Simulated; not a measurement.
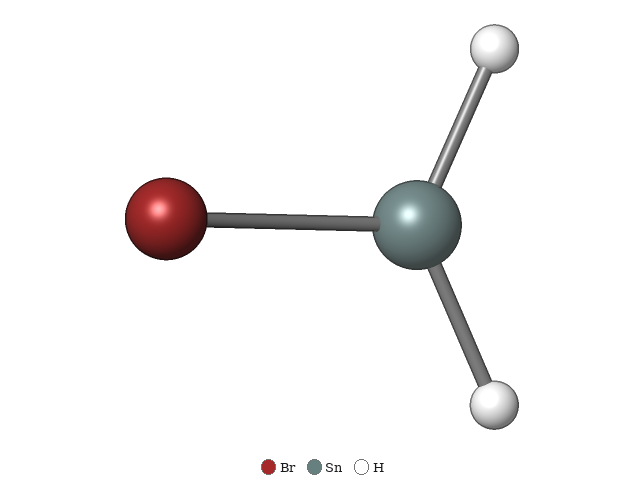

The picture shows a molecular structure as a ball-and-stick model. Every bond is drawn as one stick, whatever its order.

Charge +1, singlet. The geometry was computed by an optimisation with PBE0-D4/def2-TZVP. No frequency run is at hand to confirm it as a minimum.

Q: Count the atoms of each element.

A: BrH₂Sn⁺, 4 atoms: 1 bromine, 2 hydrogen and 1 tin.

Q: Count the bonded pairs by element.

A: 2 Sn–H, 1 Br–Sn. Sticks follow a distance rule.

The PBE0-D4/def2-TZVP run behind this (4 atoms in its input) took 14 s of wall time on 2 threads of Arm Neoverse V1. The host was shared, so the time is rough. The program was a development build.
